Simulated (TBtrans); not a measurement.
# Eigenchannels: Au chain with one Pt atom in line

The transmission of an Au chain with one Pt atom in line is taken apart here into eigenchannels, independent ways through the junction (PBE in SIESTA and TBtrans, DZP basis). They are numbered by size at each energy, so that one number can stand for different waves at different energies. At some energies further channels pass something, which are left out here. Spin–orbit coupling is left out. Both spins are treated alike.

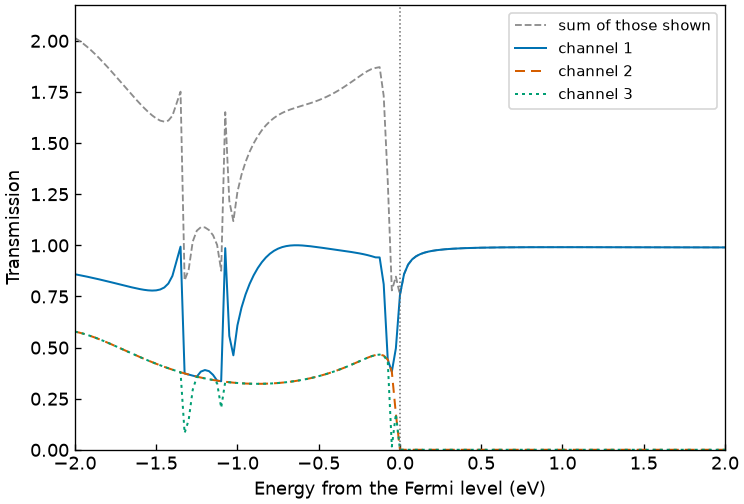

At the Fermi level channel 1, channel 2 and channel 3 pass 0.76, 0.00 and 0.00 of an electron wave for each spin; at low temperature practically all the current takes one of them. In this window channel 2 passes more than a tenth only up to −0.03 eV. The leads are straight, evenly spaced chains, which a free chain of such atoms needn't be.

Values given without a source come from calculations.

Run time: 2.4 s on 2 MPI ranks of Arm Neoverse V2, shared host (TBtrans, transmission, PBE, PtAu10, 11 atoms, k-mesh 1×1×2, basis DZP, transverse mesh 1×1). The earlier runs whose files it reads are not counted.
